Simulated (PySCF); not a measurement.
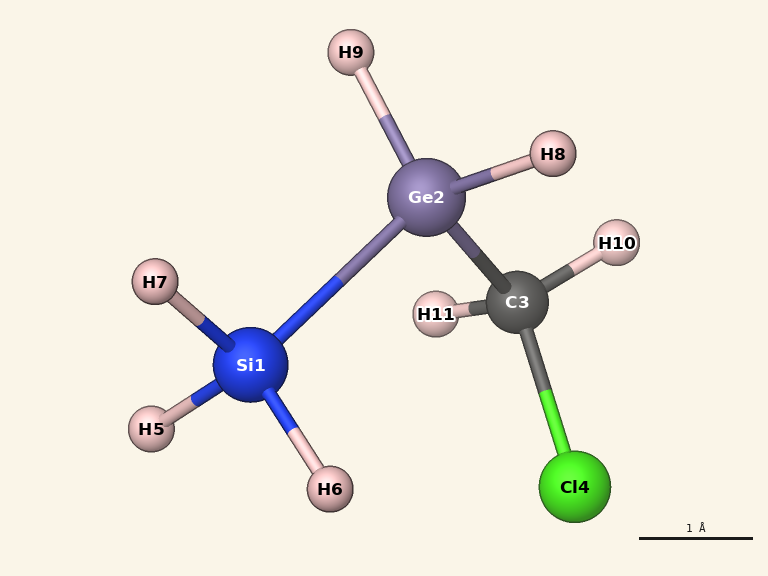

Orthographic view with a scale bar. The computed structure is the end point of a PBE0-D3(BJ)/def2-SVP optimisation. No frequency run is at hand to confirm it as a minimum.

Give an XYZ file in the frame of the picture: x to the right, y up, z towards the viewer, origin at the mean of the atomic positions.

```xyz
11
CH7ClGeSi
Si  -1.30  -0.57   1.16
Ge   0.27   0.92   0.16
C    1.07  -0.01  -1.38
Cl   1.59  -1.65  -0.89
H   -2.18  -1.14   0.10
H   -0.59  -1.67   1.87
H   -2.15   0.17   2.15
H    1.39   1.31   1.14
H   -0.41   2.21  -0.36
H    1.96   0.52  -1.76
H    0.35  -0.11  -2.20
```

Timing: the PBE0-D3(BJ)/def2-SVP geometry optimisation behind this (11 atoms in its input) took 55 s (wall time) on one thread (processor not recorded).
